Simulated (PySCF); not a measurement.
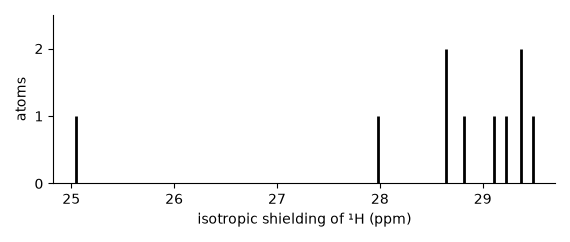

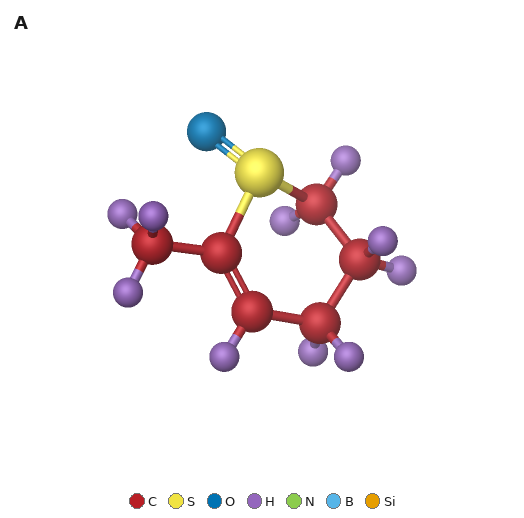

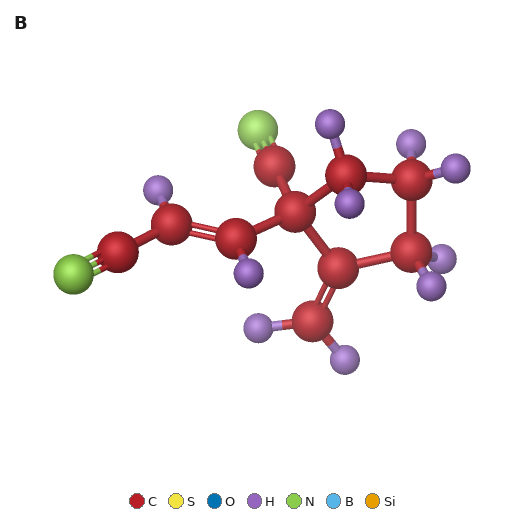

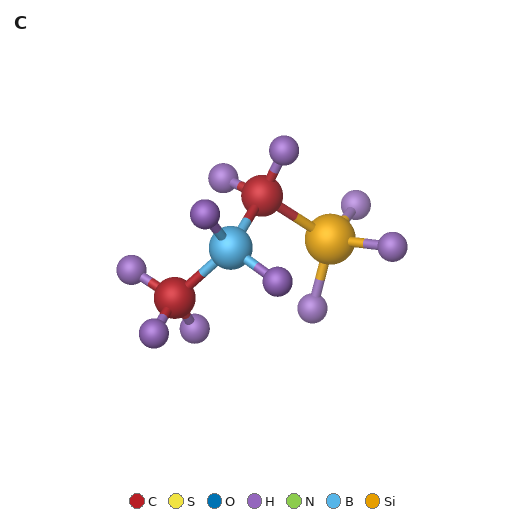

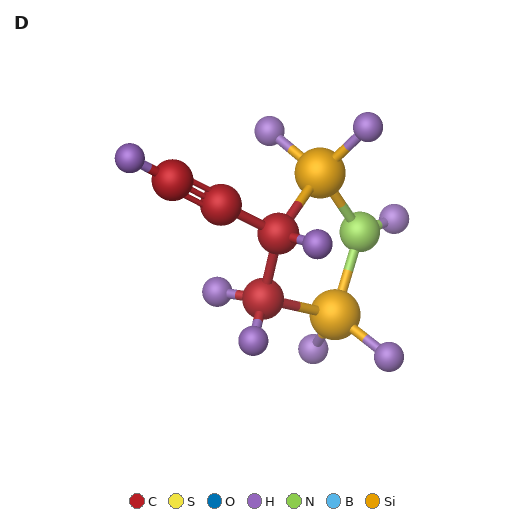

The sticks are computed shieldings of one of the molecules, for one fixed geometry (PBE0-D3(BJ)/def2-SVP) with near-equal lines merged to their mean. Low shielding means a high chemical shift. Method: GIAO PBE0/pcSseg-1 NMR shielding, non-relativistic, IEF-PCM dichloromethane (PySCF 2.14.0).

**Match the spectrum to a structure.**

A, `CC1=CCCC[S@]1=O`. Its 10 H atoms give lines at 25.05, 27.98, 28.65 (2 atoms), 28.82, 29.11, 29.23, 29.37 (2 atoms), 29.48 ppm.

Timing: 4 timed runs behind this (PBE0/pcSseg-1 NMR shielding; inputs of 14 to 22 atoms) took 14 to 47 s of wall time each, on one thread of various AMD EPYC, Arm Neoverse and Intel Xeon processors. The hosts were shared with other jobs.
